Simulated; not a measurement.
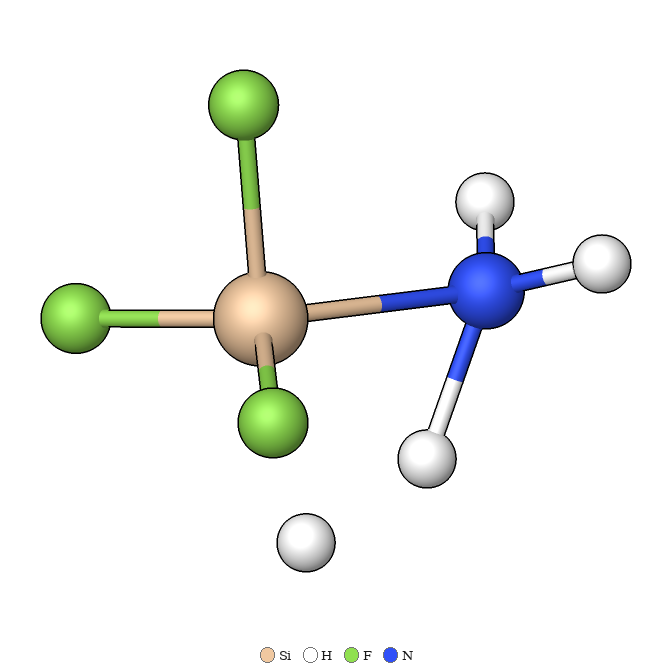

Sticks follow a distance rule. Harmonic vibrations computed with RKS PBE0-D4/def2-TZVP at a stationary point of the same level.

Question: Is this a minimum or a saddle point?

Answer: A first-order saddle point: one imaginary frequency, 1442i cm⁻¹.

Question: How many vibrational modes are there, and where do they lie?

Answer: 21 modes: 1442i, 107, 144, 165, 373, 375, 461, 660, 696, 798, 842, 888, 904, 989, 1021, 1518, 1529, 1716, 1909, 3507, 3611 cm⁻¹.

The PBE0-D4/def2-TZVP vibrational analysis behind this (9 atoms in its input) took 88 s of wall time on 4 threads (processor not recorded). The program was a development build.
